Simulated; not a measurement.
# TaBi (rocksalt): response to moved atoms and strain

How does TaBi (rocksalt) push back when it is distorted? Each run changes the relaxed cell in one way. This structure was made by substitution into a known type, so it needn't be the compound's stable form.

Method: DFT PBEsol, scalar-relativistic, plane waves, PAW.

## Step 1: The starting structure

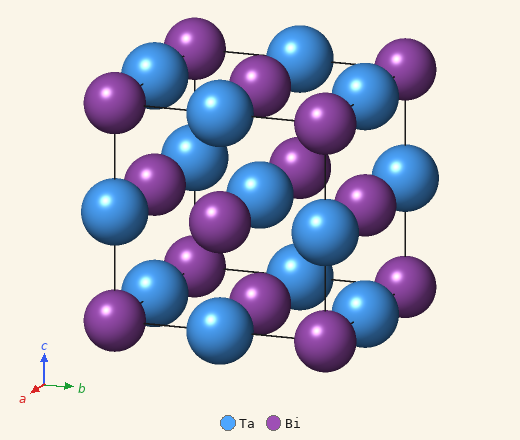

The starting structure, seen slightly off an axis (tantalum blue, bismuth purple). Atoms on the faces are drawn again on the opposite ones. The cell drawn here is the conventional one, which holds 4 of the cells typed in the input.

As a file:

```cif
data_structure
_symmetry_space_group_name_H-M 'P 1'
_symmetry_Int_Tables_number 1
_cell_length_a 4.0609
_cell_length_b 4.0609
_cell_length_c 4.0609
_cell_angle_alpha 60.000
_cell_angle_beta 60.000
_cell_angle_gamma 60.000
_cell_volume 47.35
loop_
_atom_site_label
_atom_site_type_symbol
_atom_site_fract_x
_atom_site_fract_y
_atom_site_fract_z
_atom_site_occupancy
Ta1 Ta 0.50000 0.50000 0.50000 1
Bi1 Bi 0.00000 0.00000 0.00000 1
```

This cell comes from an earlier session at PBEsol: 23.677 Å³/atom at 0.00 GPa, on a 10×10×10 mesh.

The changes: atom 1 (Ta) moved 0.05 Å along z; strain e1 = -0.02, atoms carried along.

## Step 2: Atom 1 (Ta) moved 0.05 Å along z

Contents of input.yaml:

```yaml
crystal:
  lattice:
    - [0.0, 2.8715094551, 2.8715094551]
    - [2.8715094551, 0.0, 2.8715094551]
    - [2.8715094551, 2.8715094551, 0.0]
  atoms:
    - { symbol: Ta, position: [0.5087062224, 0.5087062224, 0.4912937776] }
    - { symbol: Bi, position: [0.0, 0.0, 0.0] }
basis:
  ecutwfc: 420
  ecutrho_ratio: 4
kpoints:
  mp_grid: { grid: [10, 10, 10] }
hamiltonian:
  xc: pbesol
scf:
  occupations: { method: gaussian, width: 0.05 }
output:
  forces: true
  stress: true
  eigenvalues: true
```

The log of the run, cut to the lines that bear on the results:

```text
Warning: RAYON_NUM_THREADS=4 ignored (pool sized by the plan → 4); use --threads N
[...]
Pseudopotentials: kind: paw
Pseudopotential: Ta, paw, valence charge 13, recommended cutoff 420 eV (normal), Ta.paw
Pseudopotential: Bi, paw, valence charge 15, recommended cutoff 420 eV (normal), Bi.paw
Functional definition: PBEsol
[...]
Crystal: 2 atoms, lattice volume = 47.354 Å³
Basis set: ecut = 420 eV, 941 PW (Γ), exchange–correlation on 60×60×60 points (8 copies of the dense FFT grid, shifted against one another)
Bands: 18, of which v1, the nominal top of the filled ones, is band 14 counted from 1 (13 counted from 0)
Symmetry: 8 space group operations
Space group: I4mm (ITA 107), of the structure as read, at distance tolerance 3.6e-5 Å
k-points: 102 of 1000 (time reversal used)
[...]
SCF iter   1: F=—  HF=-22046.342909 eV  |F-HF|=—  |Δ(HF+E_count)|=         —  Δρ=3.30e-3  dr2=2.79e-3  ethr=1.77e-3  ⟨swp⟩=5.8  Hψ=8998  notcnv=0
[...]
SCF iter   6: F=-22046.343248 eV  HF=-22046.343248 eV  |F-HF|=5.78e-10  |Δ(HF+E_count)|=   9.96e-9  Δρ=4.07e-6  dr2=9.34e-9  ethr=3.57e-10  ⟨swp⟩=5.7  Hψ=7412  notcnv=0
[...]
SCF converged after 6 iterations
Free energy (F): -22046.343248 eV
[...]
E sigma→0 (E₀):  -22046.341449 eV
Entropy (-TS):   -0.003598 eV (-1.799 meV/atom)
Fermi energy:    15.501414 eV
[...]
--- Forces (eV/Å), atoms counted from 1 ---
  atom   1  Ta    -0.00000000     0.00000000    -0.36709117
  atom   2  Bi     0.00000000     0.00000000     0.36709404
[...]
--- Stress (GPa, compression-positive) ---
       -0.033351       0.000000       0.000000
        0.000000      -0.033351      -0.000000
        0.000000       0.000000       0.457175
  P = ⅓ Tr σ = 0.1302 GPa (1.302 kbar)
--- Band table (eV; the first three rows and the last of 102) ---
  k-point 0: bands = ["-53.3564", "-19.8609", "-19.8596", "-19.8596", "-7.6266", "-7.6259", "-7.5198", "-7.5198", "-7.5194", "2.0107", "14.4734", "14.4734", "14.4917", "15.1641", "15.2158", "16.2650", "16.2650", "16.3025"]
[...]
```

Run time: 3.5 s. Hardware: 4 threads of an Arm CPU, shared host; peak memory 0.42 GiB.

Result: volume 23.677 Å³/atom, pressure 0.13 GPa, metallic.

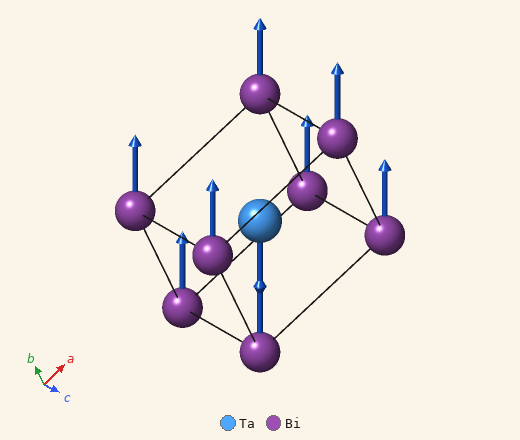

Forces on the atoms; the longest arrow is 0.37 eV/Å.

## Step 3: Strain e1 = -0.02, atoms carried along

Contents of input.yaml:

```yaml
crystal:
  lattice:
    - [0.0, 2.8715094551, 2.8715094551]
    - [2.814079266, 0.0, 2.8715094551]
    - [2.814079266, 2.8715094551, 0.0]
  atoms:
    - { symbol: Ta, position: [0.5, 0.5, 0.5] }
    - { symbol: Bi, position: [0.0, 0.0, 0.0] }
basis:
  ecutwfc: 420
  ecutrho_ratio: 4
kpoints:
  mp_grid: { grid: [10, 10, 10] }
hamiltonian:
  xc: pbesol
scf:
  occupations: { method: gaussian, width: 0.05 }
output:
  forces: true
  stress: true
  eigenvalues: true
```

The log of the run, cut to the lines that bear on the results:

```text
Warning: RAYON_NUM_THREADS=4 ignored (pool sized by the plan → 4); use --threads N
[...]
[... 4 set-up lines as earlier in the session ...]
[...]
Crystal: 2 atoms, lattice volume = 46.407 Å³
Basis set: ecut = 420 eV, 925 PW (Γ), exchange–correlation on 60×54×54 points (8 copies of the dense FFT grid, shifted against one another)
Bands: 18, of which v1, the nominal top of the filled ones, is band 14 counted from 1 (13 counted from 0)
Symmetry: 16 space group operations
Space group: I4/mmm (ITA 139), of the structure as read, at distance tolerance 3.6e-5 Å
k-points: 102 of 1000
[...]
SCF iter   1: F=—  HF=-22046.335088 eV  |F-HF|=—  |Δ(HF+E_count)|=         —  Δρ=3.37e-3  dr2=2.64e-3  ethr=1.77e-3  ⟨swp⟩=5.8  Hψ=9090  notcnv=0
[...]
SCF iter   6: F=-22046.335304 eV  HF=-22046.335304 eV  |F-HF|=6.44e-10  |Δ(HF+E_count)|=   1.55e-8  Δρ=3.94e-6  dr2=8.47e-9  ethr=3.57e-10  ⟨swp⟩=5.6  Hψ=7161  notcnv=0
[...]
SCF converged after 6 iterations
Free energy (F): -22046.335304 eV
[...]
E sigma→0 (E₀):  -22046.333473 eV
Entropy (-TS):   -0.003662 eV (-1.831 meV/atom)
Fermi energy:    15.896957 eV
[...]
--- Forces (eV/Å), atoms counted from 1 ---
  atom   1  Ta     0.00000000    -0.00000000     0.00000000
  atom   2  Bi     0.00000000     0.00000000    -0.00000000
[...]
--- Stress (GPa, compression-positive) ---
        5.999050       0.000000      -0.000000
        0.000000       0.728308      -0.000000
       -0.000000       0.000000       0.728308
  P = ⅓ Tr σ = 2.4852 GPa (24.852 kbar)
--- Band table (eV; the first three rows and the last of 102) ---
  k-point 0: bands = ["-52.9319", "-19.4570", "-19.4412", "-19.4412", "-7.2958", "-7.2751", "-7.1758", "-7.1758", "-7.1649", "2.2598", "14.8041", "14.8041", "14.9340", "15.5583", "15.6471", "16.6681", "16.6681", "16.6828"]
[...]
```

Wall time 2.4 s (4 threads of an Arm CPU, shared host); peak memory 0.39 GiB.

Result: volume 23.204 Å³/atom, pressure 2.49 GPa, a metal on this mesh.

## Step 4: The distortions side by side

| change | change of free energy (meV/atom) | largest force (eV/Å) | largest change of stress (GPa) |
| --- | --- | --- | --- |
| atom 1 (Ta) moved 0.05 Å along z | 4.57 | 0.367 | 0.46 |
| strain e1 = -0.02, atoms carried along | 8.54 | 0.000 | 6.00 |

Moving atom 1 by 0.05 Å meets a restoring force of 0.367 eV/Å along the move, a force constant of about 7.3 eV/Å². The strain e1 = -0.02 changes that stress component by +6.00 GPa (compression positive), a ratio of 300 GPa; that is a secant over a finite strain with the atoms carried along, not the elastic constant. Not one of these changes lowers the energy. For elements this heavy, spin–orbit coupling would shift levels and gaps; it isn't included here.
